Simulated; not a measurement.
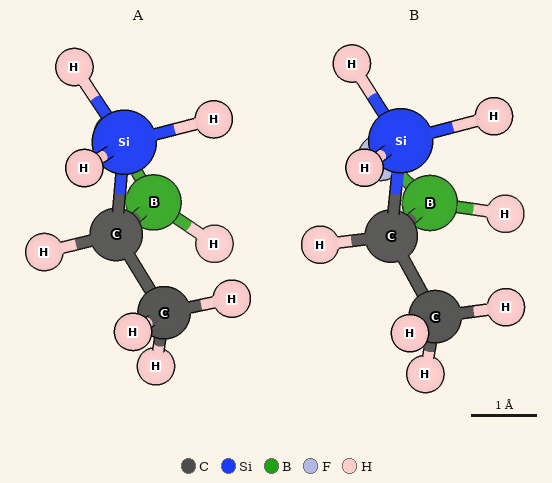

Two geometries of C2H8BFSi (coarse preliminary run), drawn at one scale. One is the start of a relaxation, the other its converged end. Style: ball-and-stick. Shown from a free direction.

These are results of RKS PBE-D4/def2-SVP, not measurements. Set-up: force threshold 0.03 eV/Å; at most 200 steps.

> Which of the two is the end point?

Structure B is the relaxed one. The start comes from a force field. The largest move after the best rigid fit is that of an H atom, 0.57 Å. By element the largest moves are H 0.57 Å, F 0.40 Å, C 0.12 Å, Si 0.03 Å, B 0.02 Å. Among the contacts that change: B–F 1.426 → 1.340 Å, C–Si 1.852 → 1.919 Å, H–Si 1.449 → 1.506 Å, B–H 1.277 → 1.224 Å. Among the angles between lasting bonds that change: H–C–H 114.7° → 107.3°, C–C–H 104.7° → 111.3°, Si–C–H 108.6° → 103.3°. Among other motions, groups turn about B–C by about 30°. After 10 geometry steps the energy has fallen by 0.471 eV. Largest force component: 2.4 eV/Å at the start, 0.016 eV/Å at the end. The run took 14 s on 4 threads of Intel Xeon 6975P-C, with other jobs on the host.
